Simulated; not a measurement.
Geometry relaxation of Zr4NO7 (part 1 of 3)

Zr4NO7 (slab, 12 atoms in the cell), computed with DFT PBE+D3(BJ), scalar-relativistic, plane waves, PAW, spin-polarised.

It belongs to a series of runs on one base structure; here: N in place of O, atoms relaxed. Figures and captions count atoms from 1; the log counts them from 0 in places.

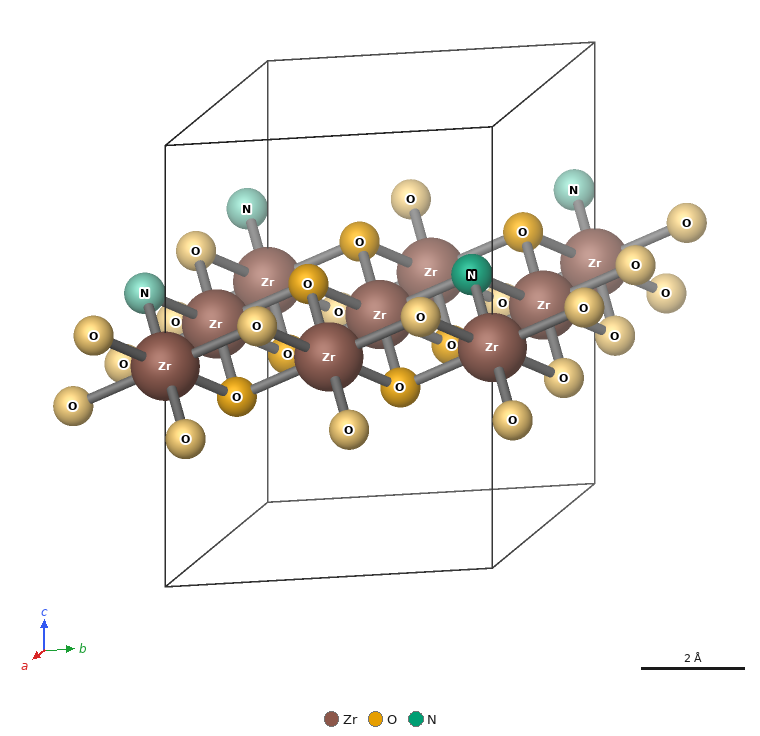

**Figure 1.** The structure as given in the input (ball-and-stick view of the cell of the calculation, with the vacuum cut short, seen slightly off an axis; neighbours outside the cell are drawn fainter). An atom can appear more than once, as a periodic image. Near neighbours in the periodic cell (some may lie outside the picture): Zr has 1 N at 2.12 Å and 5 O at 2.12 Å; Zr has 6 O at 2.12 Å; O has 3 Zr at 2.12 Å; N has 3 Zr at 2.12 Å.

## The input
```yaml
crystal:
  lattice:
    - [6.5317468126, 0.0, 0.0]
    - [-3.2658734063, 5.6566586708, 0.0]
    - [0.0, 0.0, 19.9359130297]
  atoms:
    - { symbol: Zr, position: [0.0, 0.0, 0.4999994375] }
    - { symbol: Zr, position: [0.0, 0.5, 0.4999994375] }
    - { symbol: Zr, position: [0.5, 0.0, 0.4999994375] }
    - { symbol: Zr, position: [0.5, 0.5, 0.4999994375] }
    - { symbol: O, position: [0.1666666667, 0.3333333333, 0.5485534078] }
    - { symbol: O, position: [0.1666666667, 0.8333333333, 0.5485534078] }
    - { symbol: O, position: [0.6666666667, 0.3333333333, 0.5485534078] }
    - { symbol: "N", position: [0.6666666667, 0.8333333333, 0.5485534078], spin: 1.0 }
    - { symbol: O, position: [0.3333333333, 0.1666666667, 0.4514465922] }
    - { symbol: O, position: [0.3333333333, 0.6666666667, 0.4514465922] }
    - { symbol: O, position: [0.8333333333, 0.1666666667, 0.4514465922] }
    - { symbol: O, position: [0.8333333333, 0.6666666667, 0.4514465922] }
basis:
  ecutwfc: 420.0
  fft_grid_basis: typed
kpoints:
  mp_grid: { grid: [6, 6, 1] }
hamiltonian:
  xc: pbe
  dispersion: d3bj
  pseudopotentials: { kind: paw }
scf:
  occupations: { method: gaussian, width: 0.05 }
output:
  forces: true
  eigenvalues: true
  populations: true
efield:
  axis: 3
  dipole_correction: true
  ramp_width: 0.04
magnetization:
  spin_polarized: true
relax:
  adjacent_minimum: "off"
  f_tol: 0.04
  max_steps: 40
```

Hardware: 4 threads of AMD EPYC (Zen 5), 32 GiB of memory available, shared host.

Run as:
```bash
dft run input.yaml --threads 4 --pin off --max-ram 8847MiB --backend cpu --events-out ev --progress --plain --runs-dir out
```

## What the program printed
```
Engine: dft, x86_64-unknown-linux-gnu
Pseudopotentials: kind: paw
Pseudopotential: Zr, paw, valence charge 12, recommended cutoff 420 eV (normal), Zr.paw
Pseudopotential: O, paw, valence charge 6, recommended cutoff 420 eV (normal), O.paw
Pseudopotential: N, paw, valence charge 5, recommended cutoff 420 eV (normal), N.paw
Functional definition: PBE
  parameter kappa = 0.804
  parameter beta = 0.06672455060314922
  exchange = pbe_x(kappa = kappa, mu = beta*pi^2/3)
  correlation = pbe_c(beta = beta)
Crystal: 12 atoms, lattice volume = 736.589 Å³
Basis set: ecut = 420 eV, 14323 PW (Γ), exchange–correlation on 90×90×270 points (8 copies of the dense FFT grid, shifted against one another)
Bands: 60, of which v1, the nominal top of the filled ones, is band 48 counted from 1 (47 counted from 0)
Symmetry: 6 space group operations
k-points: 7 of 36 (time reversal used)
Non-local potential: Zr, projectors of the file, l = 0: 3, l = 1: 2, l = 2: 2, l = 3: 2
Non-local potential: O, projectors of the file, l = 0: 2, l = 1: 2, l = 2: 1
Non-local potential: N, projectors of the file, l = 0: 2, l = 1: 2, l = 2: 1
PAW form: soft (Blöchl's): semilocal exchange-correlation on the pseudo side does not see the compensation charge
PAW one-centre angular grid: Zr, 590 points (default); XC on 64 Gauss nodes
PAW one-centre angular grid: O, 110 points (default); XC on 64 Gauss nodes
PAW one-centre angular grid: N, 110 points (default); XC on 64 Gauss nodes
Initial density: superposition of atomic densities (neutral atoms: chi_scale 0, normalization atom)
Starting moments: Σ|m| = 1 μB on 1 of 12 sites
Initial wavefunctions: pseudopotential atomic-orbital guess
Functional: x = pbe(κ = 0.804, μ = 0.2195149727645171), c = pbe(β = 0.06672455060314922)
SCF iter   1: F=—  HF=-21119.843774 eV  |F-HF|=—  |Δ(HF+E_count)|=         —  Δρ=4.26e-2 (↑4.14e-2 ↓4.26e-2)  dr2=5.65e1  dr2_m=1.91e-1  M=1.000 μB ∫|m|=1.042 μB  β_m=1.00  ethr=3.10e-3  p=0.000 e·Å  D=6.41e-8 V/Å  ΔV_dip=-0.00 eV  dr2_dipole=2.93e-2  V_vac-E_F(+/−)=9.04/9.04 eV  ⟨swp⟩=8.9  Hψ=4003  notcnv=0
Mixer restart at iter 1: flushing history
efield: sawtooth ramp at fractional position 0.9800 (placed from the atoms, in the widest stretch of the axis that holds none; the zero of the levels goes with the place), width 0.0400; the density the first Hamiltonian is built on has a dipole p = 0.000 e·Å; the dipole correction subtracts the counter field D = 6.41e-8 V/Å, which shifts the + side's vacuum level by -0.00 eV against the − side's; the planar-averaged density in the ramp window peaks in size at 7.9e-7 e/Å³
preconditioner: auto → LDOS  [metal: Δε(μ)=0.044 eV  Ē_g=12.761 eV  σ=0.050 eV  W_gap=0.41  n_scr=84 (ndim 8)  ℏωp=10.9 eV  f_vac=0.720  D(μ)=5.93/eV (n_scr^D=24)]
spin=Collinear: LDOS preconditioning applied to the charge; magnetization (m = ρ↑ − ρ↓) channel mixes plain (no charge-response kernel on spin).
SCF iter   2: F=—  HF=-21109.615444 eV  |F-HF|=—  |Δ(HF+E_count)|=    1.02e1  Δρ=1.70e-2 (↑1.66e-2 ↓1.70e-2)  dr2=1.16e1  dr2_m=1.09e-2  M=1.000 μB ∫|m|=1.063 μB  β_m=1.00  ethr=3.10e-3  p=-0.207 e·Å  D=-5.09e-2 V/Å  ΔV_dip=1.01 eV  dr2_dipole=1.92e-1  V_vac-E_F(+/−)=8.28/7.26 eV  ⟨swp⟩=3.1  Hψ=1989  notcnv=0  defer=92  κ⁻¹=1.0e0(r=1)
preconditioner: auto → Resta (q_TF=auto, 1.939 Å⁻¹)  ε∞=1.9  [insulator: Δε(μ)=0.588 eV  Ē_g=11.224 eV  σ=0.050 eV  W_gap=1.00  n_scr=84 (ndim 8)  ℏωp=10.9 eV  f_vac=0.729  D(μ)=0.00/eV (n_scr^D=0)  ε∞_Penn≈1.9  vacuum switching on, ρ_ref=9.1e-3 e/Å³]
spin=Collinear: Resta preconditioning applied to the charge; magnetization (m = ρ↑ − ρ↓) channel mixes plain (no charge-response kernel on spin).
density mixer auto → broyden: gapped, with many states about μ (density of states about μ 0.39 of a free-electron gas's, 84 screened modes)
SCF iter   3: F=—  HF=-21107.897011 eV  |F-HF|=—  |Δ(HF+E_count)|=    1.72e0  Δρ=8.72e-3 (↑8.59e-3 ↓8.72e-3)  dr2=1.35e0  dr2_m=5.55e-3  M=1.000 μB ∫|m|=1.074 μB  β_m=1.00  ethr=3.10e-3  p=-0.042 e·Å  D=-1.02e-2 V/Å  ΔV_dip=0.20 eV  dr2_dipole=4.96e-4  V_vac-E_F(+/−)=7.37/7.16 eV  ⟨swp⟩=3.0  Hψ=1426  notcnv=0  defer=92  κ⁻¹=1.4e-1(r=2)
SCF iter   4: F=—  HF=-21108.068769 eV  |F-HF|=—  |Δ(HF+E_count)|=   1.72e-1  Δρ=5.41e-3 (↑5.37e-3 ↓5.41e-3)  dr2=5.33e-1  dr2_m=6.56e-4  M=1.000 μB ∫|m|=1.083 μB  β_m=1.00  ethr=1.42e-3  p=-0.026 e·Å  D=-6.28e-3 V/Å  ΔV_dip=0.13 eV  dr2_dipole=1.14e-3  V_vac-E_F(+/−)=7.36/7.24 eV  ⟨swp⟩=2.2  Hψ=1051  notcnv=0  defer=96  κ⁻¹=9.8e-3(r=3)
SCF iter   5: F=—  HF=-21108.352281 eV  |F-HF|=—  |Δ(HF+E_count)|=   2.84e-1  Δρ=2.04e-3 (↑2.00e-3 ↓2.04e-3)  dr2=8.32e-2  dr2_m=2.83e-4  M=1.000 μB ∫|m|=1.101 μB  β_m=1.00  ethr=5.61e-4  p=0.006 e·Å  D=1.58e-3 V/Å  ΔV_dip=-0.03 eV  dr2_dipole=3.01e-4  V_vac-E_F(+/−)=7.17/7.20 eV  ⟨swp⟩=2.0  Hψ=1262  notcnv=0  defer=96  κ⁻¹=1.3e-3(r=4)
SCF iter   6: F=—  HF=-21108.405160 eV  |F-HF|=—  |Δ(HF+E_count)|=         —  Δρ=8.32e-4 (↑8.22e-4 ↓8.32e-4)  dr2=1.16e-2  dr2_m=1.17e-5  M=1.000 μB ∫|m|=1.104 μB  β_m=1.00  ethr=8.76e-5  p=-0.004 e·Å  D=-1.07e-3 V/Å  ΔV_dip=0.02 eV  dr2_dipole=1.40e-6  V_vac-E_F(+/−)=7.12/7.10 eV  ⟨swp⟩=2.0  Hψ=1303  notcnv=0  defer=96  κ⁻¹=1.3e-3(r=4)
SCF iter   7: F=—  HF=-21108.409084 eV  |F-HF|=—  |Δ(HF+E_count)|=   3.92e-3  Δρ=4.96e-4 (↑4.96e-4 ↓4.95e-4)  dr2=4.33e-3  dr2_m=9.39e-6  M=1.000 μB ∫|m|=1.106 μB  β_m=1.00  ethr=1.22e-5  p=-0.004 e·Å  D=-9.98e-4 V/Å  ΔV_dip=0.02 eV  dr2_dipole=5.12e-7  V_vac-E_F(+/−)=7.09/7.07 eV  ⟨swp⟩=1.7  Hψ=1049  notcnv=0  defer=96  κ⁻¹=4.1e-5(r=5)
SCF iter   8: F=—  HF=-21108.410324 eV  |F-HF|=—  |Δ(HF+E_count)|=   1.24e-3  Δρ=1.45e-4 (↑1.31e-4 ↓1.45e-4)  dr2=2.54e-4  dr2_m=2.98e-6  M=1.000 μB ∫|m|=1.108 μB  β_m=1.00  ethr=4.56e-6  p=-0.005 e·Å  D=-1.28e-3 V/Å  ΔV_dip=0.03 eV  dr2_dipole=4.15e-6  V_vac-E_F(+/−)=7.05/7.02 eV  ⟨swp⟩=2.0  Hψ=1190  notcnv=0  defer=96  κ⁻¹=2.6e-6(r=6)
SCF iter   9: F=—  HF=-21108.410615 eV  |F-HF|=—  |Δ(HF+E_count)|=   2.91e-4  Δρ=6.04e-5 (↑5.92e-5 ↓6.04e-5)  dr2=4.81e-5  dr2_m=3.58e-8  M=1.000 μB ∫|m|=1.109 μB  β_m=1.00  ethr=2.67e-7  p=-0.004 e·Å  D=-9.41e-4 V/Å  ΔV_dip=0.02 eV  dr2_dipole=3.24e-7  V_vac-E_F(+/−)=7.04/7.02 eV  ⟨swp⟩=2.8  Hψ=1523  notcnv=0  defer=96  κ⁻¹=9.6e-7(r=7)
SCF iter  10: F=—  HF=-21108.410663 eV  |F-HF|=—  |Δ(HF+E_count)|=   4.79e-5  Δρ=2.85e-5 (↑2.85e-5 ↓2.73e-5)  dr2=1.34e-5  dr2_m=7.41e-8  M=1.000 μB ∫|m|=1.109 μB  β_m=1.00  ethr=5.06e-8  p=-0.003 e·Å  D=-8.10e-4 V/Å  ΔV_dip=0.02 eV  dr2_dipole=2.44e-7  V_vac-E_F(+/−)=7.04/7.02 eV  ⟨swp⟩=2.0  Hψ=1245  notcnv=0  defer=96  κ⁻¹=1.5e-7(r=8)
SCF iter  11: F=-21108.410685 eV  HF=-21108.410684 eV  |F-HF|=2.32e-7  |Δ(HF+E_count)|=   2.13e-5  Δρ=1.22e-5 (↑1.18e-5 ↓1.22e-5)  dr2=3.68e-6  dr2_m=2.17e-8  M=1.000 μB ∫|m|=1.109 μB  ethr=1.41e-8  p=-0.003 e·Å  D=-6.78e-4 V/Å  ΔV_dip=0.01 eV  dr2_dipole=8.07e-10  V_vac-E_F(+/−)=7.03/7.02 eV  ⟨swp⟩=13.2  Hψ=4253  notcnv=0
SCF 1 converged in 11 iterations: F = -21108.410685 eV  dr2 = 3.68e-6
  greatest PAW one-centre occupation: 0.995 electrons in one spin orbital (limit 2), on the Zr atom at site 3 (counted from 0), in its partial waves of l = 0
relax step   1: F+E_penalty+E_count = -21108.41068461 eV  Δ(F+E_penalty+E_count) = +0.000e0 eV  max|allowed force component| = 1.051e0 eV/Å  Δτ_max = 0.0000 Å  (11 SCF iters, dr2 threshold 4.00e-5 eV, accepted)
Initial density: handed on by an earlier stage of this run
Starting moments: Σ|m| = 1 μB on 1 of 12 sites; this step starts from the density that it was given
Initial wavefunctions: those handed on with the density
iter 1 solved again at ethr=1.02e-4 eV; its pass at ethr=3.10e-3 eV (dr2=9.68e-2 eV) is discarded
SCF iter   1: F=—  HF=-21108.458392 eV  |F-HF|=—  |Δ(HF+E_count)|=         —  Δρ=3.48e-3 (↑1.18e-3 ↓3.48e-3)  dr2=9.69e-2  dr2_m=1.88e-2  M=1.000 μB ∫|m|=1.121 μB  β_m=1.00  ethr=1.02e-4  p=-0.003 e·Å  D=-6.78e-4 V/Å  ΔV_dip=0.01 eV  dr2_dipole=2.83e-4  V_vac-E_F(+/−)=6.87/6.86 eV  ⟨swp⟩=1.9  Hψ=2234  notcnv=0  defer=98
efield: sawtooth ramp at fractional position 0.9800 (handed on by an earlier solve), width 0.0400; the density the first Hamiltonian is built on has a dipole p = -0.003 e·Å; the dipole correction subtracts the counter field D = -6.78e-4 V/Å, which shifts the + side's vacuum level by +0.01 eV against the − side's; the planar-averaged density in the ramp window peaks in size at 3.2e-7 e/Å³
preconditioner: auto → Resta (q_TF=auto, 1.939 Å⁻¹)  ε∞=2.1  [insulator: Δε(μ)=0.479 eV  Ē_g=10.318 eV  σ=0.050 eV  W_gap=1.00  n_scr=84 (ndim 8)  ℏωp=10.9 eV  f_vac=0.751  D(μ)=0.00/eV (n_scr^D=0)  ε∞_Penn≈2.1  vacuum switching on, ρ_ref=7.7e-3 e/Å³]
spin=Collinear: Resta preconditioning applied to the charge; magnetization (m = ρ↑ − ρ↓) channel mixes plain (no charge-response kernel on spin).
SCF iter   2: F=—  HF=-21108.462936 eV  |F-HF|=—  |Δ(HF+E_count)|=   4.54e-3  Δρ=1.35e-3 (↑1.10e-3 ↓1.35e-3)  dr2=3.10e-2  dr2_m=2.76e-4  M=1.000 μB ∫|m|=1.118 μB  β_m=1.00  ethr=1.02e-4  p=-0.010 e·Å  D=-2.46e-3 V/Å  ΔV_dip=0.05 eV  dr2_dipole=6.15e-7  V_vac-E_F(+/−)=6.89/6.84 eV  ⟨swp⟩=2.2  Hψ=1251  notcnv=0  defer=98  κ⁻¹=1.0e0(r=1)
density mixer auto → broyden: gapped, with many states about μ (density of states about μ 0.49 of a free-electron gas's, 84 screened modes)
SCF iter   3: F=—  HF=-21108.460900 eV  |F-HF|=—  |Δ(HF+E_count)|=   2.04e-3  Δρ=6.15e-4 (↑6.15e-4 ↓4.78e-4)  dr2=4.73e-3  dr2_m=9.15e-5  M=1.000 μB ∫|m|=1.115 μB  β_m=1.00  ethr=3.26e-5  p=-0.011 e·Å  D=-2.62e-3 V/Å  ΔV_dip=0.05 eV  dr2_dipole=1.11e-5  V_vac-E_F(+/−)=6.89/6.83 eV  ⟨swp⟩=2.0  Hψ=1195  notcnv=0  defer=98  κ⁻¹=1.1e-1(r=2)
SCF iter   4: F=—  HF=-21108.462978 eV  |F-HF|=—  |Δ(HF+E_count)|=   2.08e-3  Δρ=2.36e-4 (↑2.34e-4 ↓2.36e-4)  dr2=7.10e-4  dr2_m=3.42e-6  M=1.000 μB ∫|m|=1.113 μB  β_m=1.00  ethr=4.98e-6  p=-0.008 e·Å  D=-2.08e-3 V/Å  ΔV_dip=0.04 eV  dr2_dipole=1.06e-5  V_vac-E_F(+/−)=6.88/6.84 eV  ⟨swp⟩=2.0  Hψ=1215  notcnv=0  defer=98  κ⁻¹=1.1e-2(r=3)
SCF iter   5: F=—  HF=-21108.463436 eV  |F-HF|=—  |Δ(HF+E_count)|=   4.59e-4  Δρ=1.31e-4 (↑1.23e-4 ↓1.31e-4)  dr2=1.94e-4  dr2_m=1.86e-6  M=1.000 μB ∫|m|=1.112 μB  β_m=1.00  ethr=7.47e-7  p=-0.006 e·Å  D=-1.52e-3 V/Å  ΔV_dip=0.03 eV  dr2_dipole=4.89e-7  V_vac-E_F(+/−)=6.88/6.85 eV  ⟨swp⟩=2.0  Hψ=1213  notcnv=0  defer=98  κ⁻¹=2.1e-3(r=4)
SCF iter   6: F=—  HF=-21108.463535 eV  |F-HF|=—  |Δ(HF+E_count)|=   9.91e-5  Δρ=3.42e-5 (↑3.42e-5 ↓3.36e-5)  dr2=1.70e-5  dr2_m=9.51e-8  M=1.000 μB ∫|m|=1.112 μB  β_m=1.00  ethr=2.05e-7  p=-0.005 e·Å  D=-1.21e-3 V/Å  ΔV_dip=0.02 eV  dr2_dipole=2.70e-8  V_vac-E_F(+/−)=6.87/6.85 eV  ⟨swp⟩=2.0  Hψ=1196  notcnv=0  defer=98  κ⁻¹=3.0e-4(r=5)
SCF iter   7: F=-21108.463539 eV  HF=-21108.463539 eV  |F-HF|=4.94e-7  |Δ(HF+E_count)|=   3.41e-6  Δρ=1.37e-5 (↑1.20e-5 ↓1.37e-5)  dr2=2.81e-6  dr2_m=4.00e-8  M=1.000 μB ∫|m|=1.112 μB  ethr=1.79e-8  p=-0.005 e·Å  D=-1.19e-3 V/Å  ΔV_dip=0.02 eV  dr2_dipole=9.85e-8  V_vac-E_F(+/−)=6.87/6.85 eV  ⟨swp⟩=10.6  Hψ=4043  notcnv=0
SCF 2 converged in 7 iterations: F = -21108.463539 eV  dr2 = 2.81e-6
[... from here on the iterations of each SCF are left out, up to the last one ...]
```

The PBE+D3(BJ) relaxation behind this (12 atoms in its input) needed 41 s of wall time on 4 threads of AMD EPYC 9R45 (Zen 5). The machine was shared with other jobs. The program was a development build.
